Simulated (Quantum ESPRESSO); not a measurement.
## LiNiP: projected density-of-states run (part 1 of 3)

The run: projected density-of-states run of LiNiP (P6₃/mmc, 6 atoms in the cell). Method and program: Kohn-Sham DFT of a periodic cell, PBE, DFT+U, JTH 2.0 LDA, spin-polarised (Quantum ESPRESSO 7.5).

The structure was made by swapping elements on the sites of another compound; it need not be a known phase.

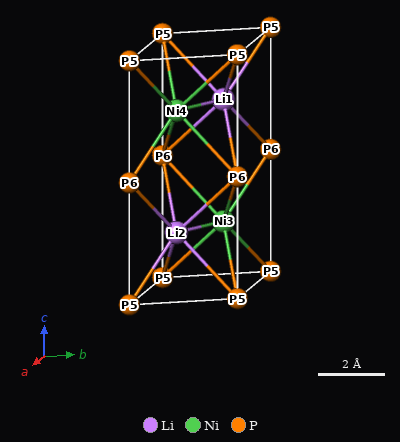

**Figure 1.** The structure (ball-and-stick view of the cell of the calculation, seen slightly off an axis; atoms are numbered from 1 in the order of the input). An atom can appear more than once, as a periodic image.

The input:
```
&CONTROL
  calculation = 'scf'
  prefix = 'pwscf'
  outdir = './tmp'
  pseudo_dir = './pseudo'
  tprnfor = .true.
  tstress = .true.
  disk_io = 'low'
/
&SYSTEM
  ibrav = 0
  nat = 6
  ntyp = 3
  ecutwfc = 50
  ecutrho = 300
  nbnd = 39
  input_dft = 'pbe'
  occupations = 'smearing'
  smearing = 'fd'
  degauss = 0.00367493
  nspin = 2
  starting_magnetization(1) = 0
  starting_magnetization(2) = 0.0556
  starting_magnetization(3) = 0
/
&ELECTRONS
  conv_thr = 1.2d-09
  electron_maxstep = 120
  mixing_beta = 0.3
/
ATOMIC_SPECIES
Li     6.9400 Li.LDA_PW-JTH.UPF
Ni    58.6934 Ni.LDA_PW-JTH.UPF
P     30.9738 P.LDA_PW-JTH.UPF
CELL_PARAMETERS angstrom
   3.3928597800    0.0000000000    0.0000000000
  -1.6964298900    2.9383027600    0.0000000000
   0.0000000000    0.0000000000    7.7435092400
ATOMIC_POSITIONS crystal
Li     0.3333333300    0.6666666700    0.7500000000
Li     0.6666666700    0.3333333300    0.2500000000
Ni     0.3333333300    0.6666666700    0.2500000000
Ni     0.6666666700    0.3333333300    0.7500000000
P      0.0000000000    0.0000000000    0.0000000000
P      0.0000000000    0.0000000000    0.5000000000
K_POINTS automatic
8 8 3 0 0 0
HUBBARD {ortho-atomic}
U Ni-3d 3.5
```

File nscf.in:
```
&CONTROL
  calculation = 'nscf'
  prefix = 'pwscf'
  outdir = './tmp'
  pseudo_dir = './pseudo'
  disk_io = 'low'
/
&SYSTEM
  ibrav = 0
  nat = 6
  ntyp = 3
  ecutwfc = 50
  ecutrho = 300
  nbnd = 39
  input_dft = 'pbe'
  occupations = 'tetrahedra_opt'
  nspin = 2
  starting_magnetization(1) = 0
  starting_magnetization(2) = 0.0556
  starting_magnetization(3) = 0
/
&ELECTRONS
  conv_thr = 1d-08
  electron_maxstep = 120
  mixing_beta = 0.3
/
ATOMIC_SPECIES
Li     6.9400 Li.LDA_PW-JTH.UPF
Ni    58.6934 Ni.LDA_PW-JTH.UPF
P     30.9738 P.LDA_PW-JTH.UPF
CELL_PARAMETERS angstrom
   3.3928597800    0.0000000000    0.0000000000
  -1.6964298900    2.9383027600    0.0000000000
   0.0000000000    0.0000000000    7.7435092400
ATOMIC_POSITIONS crystal
Li     0.3333333300    0.6666666700    0.7500000000
Li     0.6666666700    0.3333333300    0.2500000000
Ni     0.3333333300    0.6666666700    0.2500000000
Ni     0.6666666700    0.3333333300    0.7500000000
P      0.0000000000    0.0000000000    0.0000000000
P      0.0000000000    0.0000000000    0.5000000000
K_POINTS automatic
12 12 5 0 0 0
HUBBARD {ortho-atomic}
U Ni-3d 3.5
```

File projwfc.in:
```
&PROJWFC
  prefix = 'pwscf'
  outdir = './tmp'
  filpdos = 'p'
  Emin = -5
  Emax = 20
  DeltaE = 0.05
/
```

Launch command:
```bash
OMP_NUM_THREADS=1 pw.x -in pw.in > pw.out
OMP_NUM_THREADS=1 pw.x -in nscf.in > nscf.out
OMP_NUM_THREADS=1 projwfc.x -in projwfc.in > projwfc.out
```

What the program printed:
```
This program is part of the open-source Quantum ESPRESSO suite
     for quantum simulation of materials; please cite
         "P. Giannozzi et al., J. Phys.:Condens. Matter 21 395502 (2009);
         "P. Giannozzi et al., J. Phys.:Condens. Matter 29 465901 (2017);
         "P. Giannozzi et al., J. Chem. Phys. 152 154105 (2020);
          URL
     in publications or presentations arising from this work. More details at

     file Li.LDA_PW-JTH.UPF: wavefunction(s)  1S 2S 0S 2P 0P renormalized
     file Ni.LDA_PW-JTH.UPF: wavefunction(s)  3P 0P 3D 0D renormalized
     file P.LDA_PW-JTH.UPF: wavefunction(s)  0S 0P renormalized

     IMPORTANT: XC functional enforced from input :
     Exchange-correlation= PBE
                           (   1   4   3   4   0   0   0)
     Any further DFT definition will be discarded
     Please, verify this is what you really want

     Message from routine setup:
     using ibrav=0 with symmetry is DISCOURAGED, use correct ibrav instead

     G-vector sticks info
     --------------------
     sticks:   dense  smooth     PW     G-vecs:    dense   smooth      PW
     Sum         847     571    163                45783    24851    4049

     Using Slab Decomposition

     bravais-lattice index     =            0
     lattice parameter (alat)  =       6.4116  a.u.
     unit-cell volume          =     520.9510 (a.u.)^3
     number of atoms/cell      =            6
     number of atomic types    =            3
     number of electrons       =        52.00
     number of Kohn-Sham states=           39
     kinetic-energy cutoff     =      50.0000  Ry
     charge density cutoff     =     300.0000  Ry
     scf convergence threshold =      1.2E-09
     mixing beta               =       0.3000
     number of iterations used =            8  plain     mixing
     Exchange-correlation= PBE
                           (   1   4   3   4   0   0   0)
     Hubbard projectors: ortho-atomic
     Hubbard parameters of DFT+U (Dudarev formulation) in eV:
     U(Ni-3d) =  3.5000

     Internal variables: lda_plus_u =T, lda_plus_u_kind = 0

     Internal variables: orbital_resolved =F, hub_pot_fix =F, apply_U = F

     celldm(1)=   6.411576  celldm(2)=   0.000000  celldm(3)=   0.000000
     celldm(4)=   0.000000  celldm(5)=   0.000000  celldm(6)=   0.000000

     crystal axes: (cart. coord. in units of alat)
               a(1) = (   1.000000   0.000000   0.000000 )
               a(2) = (  -0.500000   0.866025   0.000000 )
               a(3) = (   0.000000   0.000000   2.282296 )

     reciprocal axes: (cart. coord. in units 2 pi/alat)
               b(1) = (  1.000000  0.577350 -0.000000 )
               b(2) = (  0.000000  1.154701  0.000000 )
               b(3) = (  0.000000 -0.000000  0.438155 )

     PseudoPot. # 1 for Li read from file:
     Li.LDA_PW-JTH.UPF
     Pseudo is Projector augmented-wave + core cor, Zval =  3.0
     Generated using ATOMPAW code
     Shape of augmentation charge: BESSEL
     Using radial grid of  865 points,  5 beta functions with:
                l(1) =   0
                l(2) =   0
                l(3) =   0
                l(4) =   1
                l(5) =   1
     Q(r) pseudized with 0 coefficients

     PseudoPot. # 2 for Ni read from file:
     Ni.LDA_PW-JTH.UPF
     Pseudo is Projector augmented-wave + core cor, Zval = 18.0
     Generated using ATOMPAW code
     Shape of augmentation charge: SINC**2
     Using radial grid of 1044 points,  6 beta functions with:
                l(1) =   0
                l(2) =   0
                l(3) =   1
                l(4) =   1
                l(5) =   2
                l(6) =   2
     Q(r) pseudized with 0 coefficients

     PseudoPot. # 3 for P  read from file:
     P.LDA_PW-JTH.UPF
     Pseudo is Projector augmented-wave + core cor, Zval =  5.0
     Generated using ATOMPAW code
     Shape of augmentation charge: SINC**2
     Using radial grid of  994 points,  4 beta functions with:
                l(1) =   0
                l(2) =   0
                l(3) =   1
                l(4) =   1
     Q(r) pseudized with 0 coefficients

     atomic species   valence    mass     pseudopotential
     Li                3.00     6.94000     Li( 1.00)
     Ni               18.00    58.69340     Ni( 1.00)
     P                 5.00    30.97380     P ( 1.00)

     Starting magnetic structure
     atomic species   magnetization
     Li              0.000
     Ni              0.056
     P               0.000

     24 Sym. Ops., with inversion, found (12 have fractional translation)

   Cartesian axes

     site n.     atom                  positions (alat units)
         1        Li     tau(   1) = (  -0.0000000   0.5773503   1.7117218  )
         2        Li     tau(   2) = (   0.5000000   0.2886751   0.5705739  )
         3        Ni     tau(   3) = (  -0.0000000   0.5773503   0.5705739  )
         4        Ni     tau(   4) = (   0.5000000   0.2886751   1.7117218  )
         5        P      tau(   5) = (   0.0000000   0.0000000   0.0000000  )
         6        P      tau(   6) = (   0.0000000   0.0000000   1.1411478  )

     number of k points=    20  Fermi-Dirac smearing, width (Ry)=  0.0037
                       cart. coord. in units 2pi/alat
        k(    1) = (   0.0000000   0.0000000   0.0000000), wk =   0.0052083
        k(    2) = (   0.0000000   0.0000000   0.1460518), wk =   0.0104167
        k(    3) = (   0.0000000   0.1443376   0.0000000), wk =   0.0312500
        k(    4) = (   0.0000000   0.1443376   0.1460518), wk =   0.0625000
        k(    5) = (   0.0000000   0.2886751   0.0000000), wk =   0.0312500
        k(    6) = (   0.0000000   0.2886751   0.1460518), wk =   0.0625000
        k(    7) = (   0.0000000   0.4330127   0.0000000), wk =   0.0312500
        k(    8) = (   0.0000000   0.4330127   0.1460518), wk =   0.0625000
        k(    9) = (   0.0000000  -0.5773503   0.0000000), wk =   0.0156250
        k(   10) = (   0.0000000  -0.5773503   0.1460518), wk =   0.0312500
        k(   11) = (   0.1250000   0.2165064   0.0000000), wk =   0.0312500
        k(   12) = (   0.1250000   0.2165064   0.1460518), wk =   0.0625000
        k(   13) = (   0.1250000   0.3608439   0.0000000), wk =   0.0625000
        k(   14) = (   0.1250000   0.3608439   0.1460518), wk =   0.1250000
        k(   15) = (   0.1250000   0.5051815   0.0000000), wk =   0.0625000
        k(   16) = (   0.1250000   0.5051815   0.1460518), wk =   0.1250000
        k(   17) = (   0.2500000   0.4330127   0.0000000), wk =   0.0312500
        k(   18) = (   0.2500000   0.4330127   0.1460518), wk =   0.0625000
        k(   19) = (   0.2500000   0.5773503   0.0000000), wk =   0.0312500
        k(   20) = (   0.2500000   0.5773503   0.1460518), wk =   0.0625000

     Dense  grid:    45783 G-vectors     FFT dimensions: (  36,  36,  90)

     Smooth grid:    24851 G-vectors     FFT dimensions: (  30,  30,  72)

     Check: negative core charge=   -0.000001
     Generating pointlists ...
     new r_m :   0.2382 (alat units)  1.5270 (a.u.) for type    1
     new r_m :   0.2382 (alat units)  1.5270 (a.u.) for type    2
     new r_m :   0.3348 (alat units)  2.1468 (a.u.) for type    3

     Initial potential from superposition of free atoms

     starting charge      51.9899, renormalised to      52.0000

     negative rho (up, down):  2.087E-04 2.156E-04

     STARTING HUBBARD OCCUPATIONS:

     =================== HUBBARD OCCUPATIONS ===================
     ------------------------ ATOM    3 ------------------------
     Tr[ns(  3)] (up, down, total) =   5.00000  3.00000  8.00000
     Atomic magnetic moment for atom   3 =   2.00000
     SPIN  1
     eigenvalues:
       1.000  1.000  1.000  1.000  1.000
     eigenvectors (columns):
       1.000  0.000  0.000  0.000  0.000
       0.000  1.000  0.000  0.000  0.000
       0.000  0.000  1.000  0.000  0.000
       0.000  0.000  0.000  1.000  0.000
       0.000  0.000  0.000  0.000  1.000
     occupation matrix ns (before diag.):
       1.000  0.000  0.000  0.000  0.000
       0.000  1.000  0.000  0.000  0.000
       0.000  0.000  1.000  0.000  0.000
       0.000  0.000  0.000  1.000  0.000
       0.000  0.000  0.000  0.000  1.000
     SPIN  2
     eigenvalues:
       0.600  0.600  0.600  0.600  0.600
     eigenvectors (columns):
       1.000  0.000  0.000  0.000  0.000
       0.000  1.000  0.000  0.000  0.000
       0.000  0.000  1.000  0.000  0.000
       0.000  0.000  0.000  1.000  0.000
       0.000  0.000  0.000  0.000  1.000
     occupation matrix ns (before diag.):
       0.600  0.000  0.000  0.000  0.000
       0.000  0.600  0.000  0.000  0.000
       0.000  0.000  0.600  0.000  0.000
       0.000  0.000  0.000  0.600  0.000
       0.000  0.000  0.000  0.000  0.600
     ------------------------ ATOM    4 ------------------------
     Tr[ns(  4)] (up, down, total) =   5.00000  3.00000  8.00000
     Atomic magnetic moment for atom   4 =   2.00000
     SPIN  1
     eigenvalues:
       1.000  1.000  1.000  1.000  1.000
     eigenvectors (columns):
       1.000  0.000  0.000  0.000  0.000
       0.000  1.000  0.000  0.000  0.000
       0.000  0.000  1.000  0.000  0.000
       0.000  0.000  0.000  1.000  0.000
       0.000  0.000  0.000  0.000  1.000
     occupation matrix ns (before diag.):
       1.000  0.000  0.000  0.000  0.000
       0.000  1.000  0.000  0.000  0.000
       0.000  0.000  1.000  0.000  0.000
       0.000  0.000  0.000  1.000  0.000
       0.000  0.000  0.000  0.000  1.000
     SPIN  2
     eigenvalues:
       0.600  0.600  0.600  0.600  0.600
     eigenvectors (columns):
       1.000  0.000  0.000  0.000  0.000
       0.000  1.000  0.000  0.000  0.000
       0.000  0.000  1.000  0.000  0.000
       0.000  0.000  0.000  1.000  0.000
       0.000  0.000  0.000  0.000  1.000
     occupation matrix ns (before diag.):
       0.600  0.000  0.000  0.000  0.000
       0.000  0.600  0.000  0.000  0.000
       0.000  0.000  0.600  0.000  0.000
       0.000  0.000  0.000  0.600  0.000
       0.000  0.000  0.000  0.000  0.600

     Number of occupied Hubbard levels =   16.0000

     Atomic wfc used for Hubbard projectors are orthogonalized

     Starting wfcs are   70 randomized atomic wfcs

     Self-consistent Calculation

     iteration #  1     ecut=    50.00 Ry     beta= 0.30
     Davidson diagonalization with overlap
     ethr =  1.00E-02,  avg # of iterations =  5.9

     =================== HUBBARD OCCUPATIONS ===================
     ------------------------ ATOM    3 ------------------------
     Tr[ns(  3)] (up, down, total) =   4.91121  4.83822  9.74942
     Atomic magnetic moment for atom   3 =   0.07299
     SPIN  1
     eigenvalues:
       0.979  0.979  0.984  0.984  0.985
     eigenvectors (columns):
       0.000 -0.000 -0.000 -0.000  1.000
      -0.956  0.292 -0.000  0.000  0.000
       0.292  0.956  0.000  0.000  0.000
      -0.000 -0.000  0.901 -0.435  0.000
      -0.000 -0.000  0.435  0.901  0.000
     occupation matrix ns (before diag.):
       0.985  0.000  0.000  0.000  0.000
       0.000  0.979  0.000 -0.000 -0.000
       0.000  0.000  0.979  0.000  0.000
       0.000 -0.000  0.000  0.984 -0.000
       0.000 -0.000  0.000 -0.000  0.984
     SPIN  2
     eigenvalues:
       0.956  0.956  0.975  0.975  0.976
     eigenvectors (columns):
       0.000 -0.000 -0.000 -0.000  1.000
      -0.956  0.292 -0.000  0.000  0.000
       0.292  0.956  0.000  0.000  0.000
      -0.000 -0.000  0.901 -0.434  0.000
      -0.000 -0.000  0.434  0.901  0.000
     occupation matrix ns (before diag.):
       0.976  0.000  0.000  0.000  0.000
       0.000  0.956  0.000 -0.000 -0.000
       0.000  0.000  0.956  0.000  0.000
       0.000 -0.000  0.000  0.975 -0.000
       0.000 -0.000  0.000 -0.000  0.975
     ------------------------ ATOM    4 ------------------------
     Tr[ns(  4)] (up, down, total) =   4.91121  4.83822  9.74942
     Atomic magnetic moment for atom   4 =   0.07299
     SPIN  1
     eigenvalues:
       0.979  0.979  0.984  0.984  0.985
     eigenvectors (columns):
       0.000 -0.000 -0.000 -0.000  1.000
      -0.956  0.292 -0.000  0.000  0.000
       0.292  0.956  0.000  0.000  0.000
      -0.000 -0.000  0.901 -0.435  0.000
      -0.000 -0.000  0.435  0.901  0.000
     occupation matrix ns (before diag.):
       0.985  0.000  0.000  0.000  0.000
       0.000  0.979  0.000 -0.000 -0.000
       0.000  0.000  0.979  0.000  0.000
       0.000 -0.000  0.000  0.984 -0.000
       0.000 -0.000  0.000 -0.000  0.984
     SPIN  2
     eigenvalues:
       0.956  0.956  0.975  0.975  0.976
     eigenvectors (columns):
       0.000 -0.000 -0.000 -0.000  1.000
      -0.956  0.292 -0.000  0.000  0.000
       0.292  0.956  0.000  0.000  0.000
      -0.000 -0.000  0.901 -0.434  0.000
      -0.000 -0.000  0.434  0.901  0.000
     occupation matrix ns (before diag.):
       0.976  0.000  0.000  0.000  0.000
       0.000  0.956  0.000 -0.000 -0.000
       0.000  0.000  0.956  0.000  0.000
       0.000 -0.000  0.000  0.975 -0.000
       0.000 -0.000  0.000 -0.000  0.975

     Number of occupied Hubbard levels =   19.4988

     negative rho (up, down):  2.231E-04 2.183E-04

     total energy              =    -997.68422965 Ry
     estimated scf accuracy    <       2.52019469 Ry

     total magnetization       =     0.26 Bohr mag/cell
     absolute magnetization    =     0.36 Bohr mag/cell

     iteration #  2     ecut=    50.00 Ry     beta= 0.30
     Davidson diagonalization with overlap
     ethr =  4.85E-03,  avg # of iterations =  2.4
```

Run time: the Quantum ESPRESSO run behind this (6 atoms in its input) took 4.8 min of wall time on one thread of Intel Xeon Platinum 8488C (Sapphire Rapids). The host was shared with other jobs, which can slow a run.
